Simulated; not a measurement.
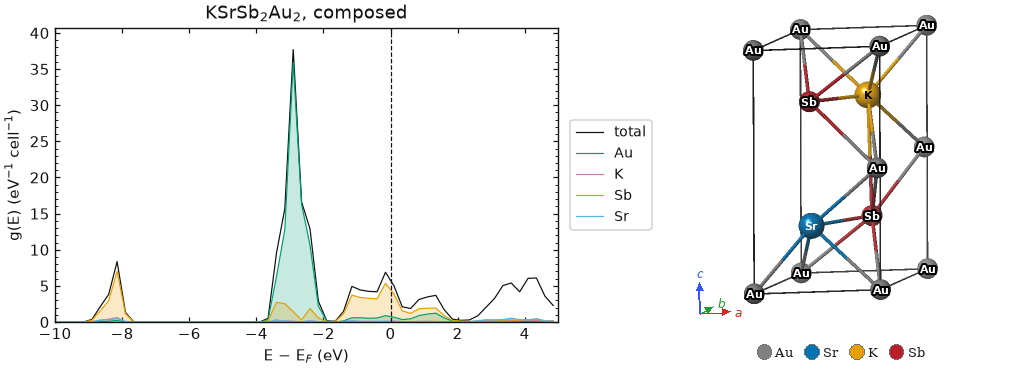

The picture comes from a calculation with the program.

Density of states, beside the structure. Energies are counted from the Fermi level. The partial curves are projected on Löwdin-orthogonalised atomic shells; they sum to less than the total at higher energies, where shells without a projector contribute.

Input of the run:

```
crystal:
  lattice:
    - [2.200852, 4.137744, -0.013361]
    - [-2.492839, 4.306323, -0.02565]
    - [0.022873, -0.041922, 8.97051]
  atoms:
    - { symbol: Au, position: [0.000434, 0.000653, 0.000643] }
    - { symbol: Au, position: [0.97354, 0.00848, 0.500294] }
    - { symbol: Sr, position: [0.335842, 0.322886, 0.246477] }
    - { symbol: K, position: [0.647447, 0.692911, 0.747016] }
    - { symbol: Sb, position: [0.312201, 0.349103, 0.754365] }
    - { symbol: Sb, position: [0.690372, 0.656312, 0.253437] }
kpoints:
  mp_grid: { grid: [5, 4, 2], shift: [0.5, 0.0, 0.0] }
magnetization:
  spin_polarized: false
scf:
  occupations: { method: fermi_dirac, width: 0.0573 }
  lower_state_search: "off"
  max_iter: 200
hamiltonian:
  pseudopotentials: { kind: paw }
  xc: { exchange: { slater: 0.13, pbe: 0.87 }, correlation: vwn5 }
basis:
  ecutwfc: 420
  fft_grid_basis: typed
output:
  forces: true
  stress: true
  eigenvalues: true
  bader: true
  populations: true
  elf: true
  write_potential: true
  volumetric_format: npy
  dos:
    e_range: [-12, 8]
    de: 0.05
    projected: { site_lists: { Au: [Au], K: [K], Sb: [Sb], Sr: [Sr] } }
checkpoint:
  read: saved_state
```

What is the density of states at the Fermi level?

It is a metal. The density of states at the Fermi level isn't well fixed here: it changes fast, and within 0.3 eV it runs from 2.7 to 6.9 per eV and cell.

Where is the tallest peak in the window, and which states make it?

The tallest peak in the window is at −2.9 eV; by projected weight it is Au almost alone.

What carries the states at the Fermi level?

By projected weight, the states within 0.3 eV of the Fermi level are Sb (85 %) and Au (15 %).

The atoms aren't at rest in this cell (largest force 3.5 eV/Å), so the relaxed material can differ. Spin-orbit coupling is left out, which matters for Au.

Cost: the run behind this (6 atoms in its input) needed 65 s on one thread (processor not recorded). The program was a development build.
